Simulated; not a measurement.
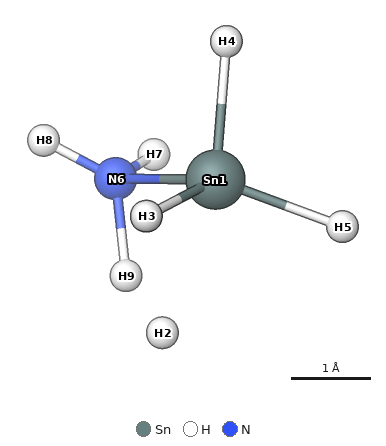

*The input geometry (ball-and-stick view, seen at a tilt; atoms are numbered from 1 in the order of the input). Sticks mark near contacts.*

Bond lengths as drawn: H–N 1.03 to 1.27 Å, H–Sn 1.72 to 1.76 Å and N–Sn 2.25 Å.

Molecular dynamics, with input and output: SnNH7 (part 1 of 4)

- system: SnNH7
- method: RKS PBE-D4/def2-SVP

It belongs to a series of runs on one base structure; here: dynamics from the highest image of the converged band. Figures and captions count atoms from 1; the log counts them from 0 in places.

**The input**
```yaml
crystal:
  periodic: [false, false, false]
  atoms:
    - { symbol: Sn, position_ang: [-0.299688, 0.024459, -0.215809] }
    - { symbol: H, position_ang: [-0.239649, -1.070709, 1.726941] }
    - { symbol: H, position_ang: [1.126684, 0.826483, 0.324885] }
    - { symbol: H, position_ang: [-1.027587, 1.071376, -1.425043] }
    - { symbol: H, position_ang: [-0.131064, -1.519434, -0.967863] }
    - { symbol: "N", position_ang: [-2.020149, 0.232942, 1.213126] }
    - { symbol: H, position_ang: [-2.902439, -0.207689, 0.905291] }
    - { symbol: H, position_ang: [-2.245807, 1.177399, 1.568206] }
    - { symbol: H, position_ang: [-1.189002, -0.534826, 1.798766] }
basis:
  gaussian: { orbitals: def2-SVP }
hamiltonian:
  xc: pbe
  dispersion: d4
md:
  timestep: 0.5
  n_steps: 200
  ensemble: nve
  temperature: 300.0
  initial_velocities: maxwell_boltzmann
  seed: 10678
```

Run on 2 threads of AMD EPYC (Zen 2), 12 GiB of memory available, shared host.

Run as:
```bash
dft run input.yaml --threads 2 --pin off --max-ram 3072MiB --backend cpu --events-out ev --progress --plain --runs-dir out
```

**Log**
```
Engine: dft, x86_64-unknown-linux-gnu
Functional definition: PBE
  parameter kappa = 0.804
  parameter beta = 0.06672455060314922
  exchange = pbe_x(kappa = kappa, mu = beta*pi^2/3)
  correlation = pbe_c(beta = beta)
869 factors; their error is unknown
mean field evaluation 1: about -7422.1663 eV, gradient 5.7e1 eV
mean field evaluation 2: about -7391.3655 eV, gradient 1.1e2 eV
mean field evaluation 4: about -7429.0521 eV, gradient 4.2e0 eV
mean field evaluation 8: about -7429.1257 eV, gradient 3.4e-2 eV
mean field evaluation 16: about -7429.1042 eV, gradient 9.0e-5 eV
mean field -7429.10420029 eV, -273.0145437332 hartree, gradient 9.1e-6 eV, S^2 0.000000; 0 other end points of the search recorded, 0 dependent functions left out
the calculation of the forces begins
reference -7429.10424147 eV, -273.0145452463 hartree; 18, 18 occupied and 57, 57 virtual orbitals, 869 factors
md step     0: t =     0.00 fs  T =   300.0 K  F+E_penalty+E_count = -7429.24988052 eV  E_kin = 0.271446 eV  conserved = -7428.97843452 eV  (26 SCF iters)
these checks for a lower state are left out or cut short: starts, cluster_reference, orbital_swaps, neighbouring_geometries, increment
869 factors; their error is unknown
mean field -7429.09809105 eV, -273.0143192227 hartree, gradient 1.4e-5 eV, S^2 0.000000; 0 other end points of the search recorded, 0 dependent functions left out
the calculation of the forces begins
reference -7429.09813219 eV, -273.0143207343 hartree; 18, 18 occupied and 57, 57 virtual orbitals, 869 factors
md step     1: t =     0.50 fs  T =   293.1 K  F+E_penalty+E_count = -7429.24356491 eV  E_kin = 0.265206 eV  conserved = -7428.97835929 eV  (28 SCF iters, 3 dispersion substeps)
[... from here on the SCF iterations and repeated set-up lines of each step are left out, up to the last step ...]
md step     2: t =     1.00 fs  T =   275.3 K  F+E_penalty+E_count = -7429.22718408 eV  E_kin = 0.249105 eV  conserved = -7428.97807862 eV  (28 SCF iters, 3 dispersion substeps)
md step     3: t =     1.50 fs  T =   251.5 K  F+E_penalty+E_count = -7429.20522038 eV  E_kin = 0.227529 eV  conserved = -7428.97769156 eV  (28 SCF iters, 3 dispersion substeps)
md step     4: t =     2.00 fs  T =   228.0 K  F+E_penalty+E_count = -7429.18370740 eV  E_kin = 0.206330 eV  conserved = -7428.97737778 eV  (28 SCF iters, 3 dispersion substeps)
md step     5: t =     2.50 fs  T =   210.2 K  F+E_penalty+E_count = -7429.16750194 eV  E_kin = 0.190211 eV  conserved = -7428.97729058 eV  (28 SCF iters, 3 dispersion substeps)
md step     6: t =     3.00 fs  T =   199.5 K  F+E_penalty+E_count = -7429.15800005 eV  E_kin = 0.180555 eV  conserved = -7428.97744516 eV  (28 SCF iters, 3 dispersion substeps)
md step     7: t =     3.50 fs  T =   193.6 K  F+E_penalty+E_count = -7429.15290105 eV  E_kin = 0.175190 eV  conserved = -7428.97771121 eV  (27 SCF iters, 3 dispersion substeps)
md step     8: t =     4.00 fs  T =   188.1 K  F+E_penalty+E_count = -7429.14813036 eV  E_kin = 0.170214 eV  conserved = -7428.97791616 eV  (28 SCF iters, 3 dispersion substeps)
md step     9: t =     4.50 fs  T =   179.6 K  F+E_penalty+E_count = -7429.14044139 eV  E_kin = 0.162485 eV  conserved = -7428.97795660 eV  (28 SCF iters, 3 dispersion substeps)
md step    10: t =     5.00 fs  T =   167.1 K  F+E_penalty+E_count = -7429.12905191 eV  E_kin = 0.151219 eV  conserved = -7428.97783251 eV  (28 SCF iters, 3 dispersion substeps)
md step    11: t =     5.50 fs  T =   152.7 K  F+E_penalty+E_count = -7429.11574192 eV  E_kin = 0.138131 eV  conserved = -7428.97761103 eV  (28 SCF iters, 3 dispersion substeps)
md step    12: t =     6.00 fs  T =   139.8 K  F+E_penalty+E_count = -7429.10387959 eV  E_kin = 0.126504 eV  conserved = -7428.97737523 eV  (28 SCF iters, 3 dispersion substeps)
md step    13: t =     6.50 fs  T =   132.6 K  F+E_penalty+E_count = -7429.09713547 eV  E_kin = 0.119944 eV  conserved = -7428.97719184 eV  (28 SCF iters, 3 dispersion substeps)
md step    14: t =     7.00 fs  T =   134.1 K  F+E_penalty+E_count = -7429.09840509 eV  E_kin = 0.121304 eV  conserved = -7428.97710152 eV  (28 SCF iters, 3 dispersion substeps)
md step    15: t =     7.50 fs  T =   145.9 K  F+E_penalty+E_count = -7429.10912655 eV  E_kin = 0.132005 eV  conserved = -7428.97712118 eV  (28 SCF iters, 3 dispersion substeps)
md step    16: t =     8.00 fs  T =   167.7 K  F+E_penalty+E_count = -7429.12898538 eV  E_kin = 0.151737 eV  conserved = -7428.97724830 eV  (28 SCF iters, 3 dispersion substeps)
md step    17: t =     8.50 fs  T =   197.3 K  F+E_penalty+E_count = -7429.15595783 eV  E_kin = 0.178496 eV  conserved = -7428.97746137 eV  (28 SCF iters, 3 dispersion substeps)
md step    18: t =     9.00 fs  T =   231.0 K  F+E_penalty+E_count = -7429.18668618 eV  E_kin = 0.208970 eV  conserved = -7428.97771633 eV  (27 SCF iters, 3 dispersion substeps)
md step    19: t =     9.50 fs  T =   264.5 K  F+E_penalty+E_count = -7429.21722445 eV  E_kin = 0.239280 eV  conserved = -7428.97794414 eV  (28 SCF iters, 3 dispersion substeps)
md step    20: t =    10.00 fs  T =   294.1 K  F+E_penalty+E_count = -7429.24415718 eV  E_kin = 0.266096 eV  conserved = -7428.97806161 eV  (28 SCF iters, 3 dispersion substeps)
md step    21: t =    10.50 fs  T =   318.2 K  F+E_penalty+E_count = -7429.26589460 eV  E_kin = 0.287890 eV  conserved = -7428.97800442 eV  (28 SCF iters, 3 dispersion substeps)
md step    22: t =    11.00 fs  T =   338.0 K  F+E_penalty+E_count = -7429.28360714 eV  E_kin = 0.305826 eV  conserved = -7428.97778082 eV  (28 SCF iters, 3 dispersion substeps)
md step    23: t =    11.50 fs  T =   357.5 K  F+E_penalty+E_count = -7429.30101059 eV  E_kin = 0.323504 eV  conserved = -7428.97750688 eV  (28 SCF iters, 3 dispersion substeps)
md step    24: t =    12.00 fs  T =   381.5 K  F+E_penalty+E_count = -7429.32255131 eV  E_kin = 0.345188 eV  conserved = -7428.97736367 eV  (28 SCF iters, 3 dispersion substeps)
md step    25: t =    12.50 fs  T =   412.5 K  F+E_penalty+E_count = -7429.35069326 eV  E_kin = 0.373222 eV  conserved = -7428.97747134 eV  (28 SCF iters, 3 dispersion substeps)
md step    26: t =    13.00 fs  T =   449.1 K  F+E_penalty+E_count = -7429.38415701 eV  E_kin = 0.406378 eV  conserved = -7428.97777902 eV  (28 SCF iters, 3 dispersion substeps)
md step    27: t =    13.50 fs  T =   486.9 K  F+E_penalty+E_count = -7429.41865809 eV  E_kin = 0.440565 eV  conserved = -7428.97809309 eV  (28 SCF iters, 3 dispersion substeps)
md step    28: t =    14.00 fs  T =   521.1 K  F+E_penalty+E_count = -7429.44972869 eV  E_kin = 0.471501 eV  conserved = -7428.97822816 eV  (28 SCF iters, 3 dispersion substeps)
md step    29: t =    14.50 fs  T =   549.6 K  F+E_penalty+E_count = -7429.47546142 eV  E_kin = 0.497321 eV  conserved = -7428.97814025 eV  (27 SCF iters, 3 dispersion substeps)
md step    30: t =    15.00 fs  T =   573.9 K  F+E_penalty+E_count = -7429.49723547 eV  E_kin = 0.519302 eV  conserved = -7428.97793301 eV  (26 SCF iters, 3 dispersion substeps)
md step    31: t =    15.50 fs  T =   597.4 K  F+E_penalty+E_count = -7429.51827139 eV  E_kin = 0.540515 eV  conserved = -7428.97775688 eV  (27 SCF iters, 3 dispersion substeps)
md step    32: t =    16.00 fs  T =   623.0 K  F+E_penalty+E_count = -7429.54143294 eV  E_kin = 0.563733 eV  conserved = -7428.97769954 eV  (27 SCF iters, 3 dispersion substeps)
md step    33: t =    16.50 fs  T =   652.2 K  F+E_penalty+E_count = -7429.56786949 eV  E_kin = 0.590118 eV  conserved = -7428.97775171 eV  (27 SCF iters, 3 dispersion substeps)
md step    34: t =    17.00 fs  T =   684.3 K  F+E_penalty+E_count = -7429.59705355 eV  E_kin = 0.619201 eV  conserved = -7428.97785207 eV  (27 SCF iters, 3 dispersion substeps)
md step    35: t =    17.50 fs  T =   718.0 K  F+E_penalty+E_count = -7429.62762648 eV  E_kin = 0.649676 eV  conserved = -7428.97795053 eV  (27 SCF iters, 3 dispersion substeps)
md step    36: t =    18.00 fs  T =   751.7 K  F+E_penalty+E_count = -7429.65815510 eV  E_kin = 0.680120 eV  conserved = -7428.97803486 eV  (27 SCF iters, 3 dispersion substeps)
md step    37: t =    18.50 fs  T =   783.9 K  F+E_penalty+E_count = -7429.68738088 eV  E_kin = 0.709266 eV  conserved = -7428.97811478 eV  (27 SCF iters, 3 dispersion substeps)
md step    38: t =    19.00 fs  T =   813.4 K  F+E_penalty+E_count = -7429.71415320 eV  E_kin = 0.735962 eV  conserved = -7428.97819161 eV  (26 SCF iters, 3 dispersion substeps)
md step    39: t =    19.50 fs  T =   839.1 K  F+E_penalty+E_count = -7429.73746407 eV  E_kin = 0.759221 eV  conserved = -7428.97824262 eV  (27 SCF iters, 3 dispersion substeps)
md step    40: t =    20.00 fs  T =   860.5 K  F+E_penalty+E_count = -7429.75679068 eV  E_kin = 0.778554 eV  conserved = -7428.97823675 eV  (26 SCF iters, 3 dispersion substeps)
md step    41: t =    20.50 fs  T =   877.9 K  F+E_penalty+E_count = -7429.77251296 eV  E_kin = 0.794340 eV  conserved = -7428.97817306 eV  (25 SCF iters, 3 dispersion substeps)
md step    42: t =    21.00 fs  T =   892.7 K  F+E_penalty+E_count = -7429.78585619 eV  E_kin = 0.807747 eV  conserved = -7428.97810906 eV  (25 SCF iters, 3 dispersion substeps)
md step    43: t =    21.50 fs  T =   906.1 K  F+E_penalty+E_count = -7429.79798116 eV  E_kin = 0.819843 eV  conserved = -7428.97813849 eV  (26 SCF iters, 3 dispersion substeps)
md step    44: t =    22.00 fs  T =   917.6 K  F+E_penalty+E_count = -7429.80860877 eV  E_kin = 0.830298 eV  conserved = -7428.97831067 eV  (27 SCF iters, 3 dispersion substeps)
md step    45: t =    22.50 fs  T =   924.8 K  F+E_penalty+E_count = -7429.81536134 eV  E_kin = 0.836806 eV  conserved = -7428.97855512 eV  (26 SCF iters, 3 dispersion substeps)
md step    46: t =    23.00 fs  T =   924.1 K  F+E_penalty+E_count = -7429.81484302 eV  E_kin = 0.836139 eV  conserved = -7428.97870420 eV  (27 SCF iters, 3 dispersion substeps)
md step    47: t =    23.50 fs  T =   913.4 K  F+E_penalty+E_count = -7429.80511630 eV  E_kin = 0.826507 eV  conserved = -7428.97860916 eV  (27 SCF iters, 3 dispersion substeps)
md step    48: t =    24.00 fs  T =   894.8 K  F+E_penalty+E_count = -7429.78788110 eV  E_kin = 0.809625 eV  conserved = -7428.97825615 eV  (26 SCF iters, 3 dispersion substeps)
md step    49: t =    24.50 fs  T =   874.1 K  F+E_penalty+E_count = -7429.76866415 eV  E_kin = 0.790878 eV  conserved = -7428.97778575 eV  (27 SCF iters, 3 dispersion substeps)
md step    50: t =    25.00 fs  T =   859.1 K  F+E_penalty+E_count = -7429.75473027 eV  E_kin = 0.777329 eV  conserved = -7428.97740119 eV  (27 SCF iters, 3 dispersion substeps)
md step    51: t =    25.50 fs  T =   856.3 K  F+E_penalty+E_count = -7429.75204623 eV  E_kin = 0.774805 eV  conserved = -7428.97724173 eV  (27 SCF iters, 3 dispersion substeps)
md step    52: t =    26.00 fs  T =   868.5 K  F+E_penalty+E_count = -7429.76316049 eV  E_kin = 0.785843 eV  conserved = -7428.97731701 eV  (27 SCF iters, 3 dispersion substeps)
md step    53: t =    26.50 fs  T =   894.6 K  F+E_penalty+E_count = -7429.78698369 eV  E_kin = 0.809443 eV  conserved = -7428.97754044 eV  (27 SCF iters, 3 dispersion substeps)
md step    54: t =    27.00 fs  T =   930.8 K  F+E_penalty+E_count = -7429.82003713 eV  E_kin = 0.842229 eV  conserved = -7428.97780842 eV  (27 SCF iters, 3 dispersion substeps)
md step    55: t =    27.50 fs  T =   972.5 K  F+E_penalty+E_count = -7429.85802671 eV  E_kin = 0.879972 eV  conserved = -7428.97805440 eV  (26 SCF iters, 3 dispersion substeps)
md step    56: t =    28.00 fs  T =  1015.3 K  F+E_penalty+E_count = -7429.89691706 eV  E_kin = 0.918664 eV  conserved = -7428.97825334 eV  (27 SCF iters, 3 dispersion substeps)
md step    57: t =    28.50 fs  T =  1055.5 K  F+E_penalty+E_count = -7429.93339380 eV  E_kin = 0.954996 eV  conserved = -7428.97839750 eV  (26 SCF iters, 3 dispersion substeps)
md step    58: t =    29.00 fs  T =  1090.3 K  F+E_penalty+E_count = -7429.96503846 eV  E_kin = 0.986563 eV  conserved = -7428.97847533 eV  (26 SCF iters, 3 dispersion substeps)
md step    59: t =    29.50 fs  T =  1118.5 K  F+E_penalty+E_count = -7429.99052714 eV  E_kin = 1.012060 eV  conserved = -7428.97846761 eV  (27 SCF iters, 3 dispersion substeps)
md step    60: t =    30.00 fs  T =  1140.0 K  F+E_penalty+E_count = -7430.00989430 eV  E_kin = 1.031528 eV  conserved = -7428.97836664 eV  (26 SCF iters, 3 dispersion substeps)
md step    61: t =    30.50 fs  T =  1156.5 K  F+E_penalty+E_count = -7430.02458510 eV  E_kin = 1.046380 eV  conserved = -7428.97820501 eV  (26 SCF iters, 3 dispersion substeps)
md step    62: t =    31.00 fs  T =  1170.2 K  F+E_penalty+E_count = -7430.03690125 eV  E_kin = 1.058837 eV  conserved = -7428.97806455 eV  (27 SCF iters, 3 dispersion substeps)
md step    63: t =    31.50 fs  T =  1183.3 K  F+E_penalty+E_count = -7430.04874071 eV  E_kin = 1.070700 eV  conserved = -7428.97804110 eV  (27 SCF iters, 3 dispersion substeps)
md step    64: t =    32.00 fs  T =  1195.8 K  F+E_penalty+E_count = -7430.06019421 eV  E_kin = 1.082024 eV  conserved = -7428.97817058 eV  (27 SCF iters, 3 dispersion substeps)
md step    65: t =    32.50 fs  T =  1205.4 K  F+E_penalty+E_count = -7430.06907814 eV  E_kin = 1.090702 eV  conserved = -7428.97837661 eV  (27 SCF iters, 3 dispersion substeps)
md step    66: t =    33.00 fs  T =  1208.7 K  F+E_penalty+E_count = -7430.07212501 eV  E_kin = 1.093622 eV  conserved = -7428.97850275 eV  (27 SCF iters, 3 dispersion substeps)
md step    67: t =    33.50 fs  T =  1203.4 K  F+E_penalty+E_count = -7430.06731281 eV  E_kin = 1.088889 eV  conserved = -7428.97842392 eV  (27 SCF iters, 3 dispersion substeps)
md step    68: t =    34.00 fs  T =  1190.9 K  F+E_penalty+E_count = -7430.05570292 eV  E_kin = 1.077553 eV  conserved = -7428.97814951 eV  (27 SCF iters, 3 dispersion substeps)
md step    69: t =    34.50 fs  T =  1175.4 K  F+E_penalty+E_count = -7430.04130537 eV  E_kin = 1.063480 eV  conserved = -7428.97782513 eV  (27 SCF iters, 3 dispersion substeps)
md step    70: t =    35.00 fs  T =  1161.9 K  F+E_penalty+E_count = -7430.02895394 eV  E_kin = 1.051329 eV  conserved = -7428.97762453 eV  (27 SCF iters, 3 dispersion substeps)
md step    71: t =    35.50 fs  T =  1154.0 K  F+E_penalty+E_count = -7430.02176160 eV  E_kin = 1.044141 eV  conserved = -7428.97762098 eV  (27 SCF iters, 3 dispersion substeps)
md step    72: t =    36.00 fs  T =  1151.9 K  F+E_penalty+E_count = -7430.01999441 eV  E_kin = 1.042240 eV  conserved = -7428.97775486 eV  (27 SCF iters, 3 dispersion substeps)
md step    73: t =    36.50 fs  T =  1153.8 K  F+E_penalty+E_count = -7430.02186525 eV  E_kin = 1.043956 eV  conserved = -7428.97790962 eV  (27 SCF iters, 3 dispersion substeps)
md step    74: t =    37.00 fs  T =  1157.4 K  F+E_penalty+E_count = -7430.02520480 eV  E_kin = 1.047199 eV  conserved = -7428.97800621 eV  (27 SCF iters, 3 dispersion substeps)
md step    75: t =    37.50 fs  T =  1161.1 K  F+E_penalty+E_count = -7430.02865765 eV  E_kin = 1.050623 eV  conserved = -7428.97803482 eV  (27 SCF iters, 3 dispersion substeps)
md step    76: t =    38.00 fs  T =  1164.7 K  F+E_penalty+E_count = -7430.03189746 eV  E_kin = 1.053873 eV  conserved = -7428.97802466 eV  (27 SCF iters, 3 dispersion substeps)
md step    77: t =    38.50 fs  T =  1168.5 K  F+E_penalty+E_count = -7430.03524678 eV  E_kin = 1.057246 eV  conserved = -7428.97800116 eV  (27 SCF iters, 3 dispersion substeps)
md step    78: t =    39.00 fs  T =  1173.0 K  F+E_penalty+E_count = -7430.03931005 eV  E_kin = 1.061342 eV  conserved = -7428.97796797 eV  (27 SCF iters, 3 dispersion substeps)
md step    79: t =    39.50 fs  T =  1179.2 K  F+E_penalty+E_count = -7430.04487564 eV  E_kin = 1.066951 eV  conserved = -7428.97792440 eV  (27 SCF iters, 3 dispersion substeps)
md step    80: t =    40.00 fs  T =  1188.0 K  F+E_penalty+E_count = -7430.05283974 eV  E_kin = 1.074939 eV  conserved = -7428.97790097 eV  (26 SCF iters, 3 dispersion substeps)
md step    81: t =    40.50 fs  T =  1199.9 K  F+E_penalty+E_count = -7430.06368147 eV  E_kin = 1.085714 eV  conserved = -7428.97796716 eV  (26 SCF iters, 3 dispersion substeps)
md step    82: t =    41.00 fs  T =  1213.7 K  F+E_penalty+E_count = -7430.07640387 eV  E_kin = 1.098219 eV  conserved = -7428.97818531 eV  (27 SCF iters, 3 dispersion substeps)
md step    83: t =    41.50 fs  T =  1225.8 K  F+E_penalty+E_count = -7430.08767630 eV  E_kin = 1.109153 eV  conserved = -7428.97852324 eV  (26 SCF iters, 3 dispersion substeps)
md step    84: t =    42.00 fs  T =  1230.8 K  F+E_penalty+E_count = -7430.09243343 eV  E_kin = 1.113623 eV  conserved = -7428.97881033 eV  (27 SCF iters, 3 dispersion substeps)
md step    85: t =    42.50 fs  T =  1224.2 K  F+E_penalty+E_count = -7430.08649504 eV  E_kin = 1.107683 eV  conserved = -7428.97881167 eV  (26 SCF iters, 3 dispersion substeps)
md step    86: t =    43.00 fs  T =  1206.5 K  F+E_penalty+E_count = -7430.07004394 eV  E_kin = 1.091644 eV  conserved = -7428.97840003 eV  (26 SCF iters, 3 dispersion substeps)
md step    87: t =    43.50 fs  T =  1184.5 K  F+E_penalty+E_count = -7430.04944331 eV  E_kin = 1.071749 eV  conserved = -7428.97769408 eV  (26 SCF iters, 3 dispersion substeps)
md step    88: t =    44.00 fs  T =  1169.7 K  F+E_penalty+E_count = -7430.03539139 eV  E_kin = 1.058356 eV  conserved = -7428.97703531 eV  (27 SCF iters, 3 dispersion substeps)
md step    89: t =    44.50 fs  T =  1172.7 K  F+E_penalty+E_count = -7430.03786423 eV  E_kin = 1.061095 eV  conserved = -7428.97676923 eV  (26 SCF iters, 3 dispersion substeps)
md step    90: t =    45.00 fs  T =  1198.0 K  F+E_penalty+E_count = -7430.06102026 eV  E_kin = 1.084013 eV  conserved = -7428.97700701 eV  (25 SCF iters, 3 dispersion substeps)
md step    91: t =    45.50 fs  T =  1242.2 K  F+E_penalty+E_count = -7430.10150569 eV  E_kin = 1.123928 eV  conserved = -7428.97757774 eV  (26 SCF iters, 3 dispersion substeps)
md step    92: t =    46.00 fs  T =  1296.0 K  F+E_penalty+E_count = -7430.15085972 eV  E_kin = 1.172663 eV  conserved = -7428.97819717 eV  (26 SCF iters, 3 dispersion substeps)
md step    93: t =    46.50 fs  T =  1349.5 K  F+E_penalty+E_count = -7430.19969514 eV  E_kin = 1.221041 eV  conserved = -7428.97865404 eV  (26 SCF iters, 3 dispersion substeps)
md step    94: t =    47.00 fs  T =  1394.8 K  F+E_penalty+E_count = -7430.24093049 eV  E_kin = 1.262055 eV  conserved = -7428.97887531 eV  (27 SCF iters, 3 dispersion substeps)
md step    95: t =    47.50 fs  T =  1428.1 K  F+E_penalty+E_count = -7430.27102324 eV  E_kin = 1.292139 eV  conserved = -7428.97888388 eV  (26 SCF iters, 3 dispersion substeps)
md step    96: t =    48.00 fs  T =  1448.9 K  F+E_penalty+E_count = -7430.28971031 eV  E_kin = 1.310971 eV  conserved = -7428.97873893 eV  (26 SCF iters, 3 dispersion substeps)
md step    97: t =    48.50 fs  T =  1459.5 K  F+E_penalty+E_count = -7430.29912622 eV  E_kin = 1.320623 eV  conserved = -7428.97850274 eV  (27 SCF iters, 3 dispersion substeps)
md step    98: t =    49.00 fs  T =  1463.9 K  F+E_penalty+E_count = -7430.30280819 eV  E_kin = 1.324570 eV  conserved = -7428.97823858 eV  (26 SCF iters, 3 dispersion substeps)
md step    99: t =    49.50 fs  T =  1466.2 K  F+E_penalty+E_count = -7430.30466991 eV  E_kin = 1.326655 eV  conserved = -7428.97801512 eV  (25 SCF iters, 3 dispersion substeps)
md step   100: t =    50.00 fs  T =  1469.9 K  F+E_penalty+E_count = -7430.30791142 eV  E_kin = 1.330014 eV  conserved = -7428.97789784 eV  (26 SCF iters, 3 dispersion substeps)
```

The PBE-D4/def2-SVP dynamics run behind this (9 atoms in its input) took 2.8 min of wall time on 2 threads of AMD EPYC 7R32 (Zen 2). The machine was shared with other jobs. The program was a development build.
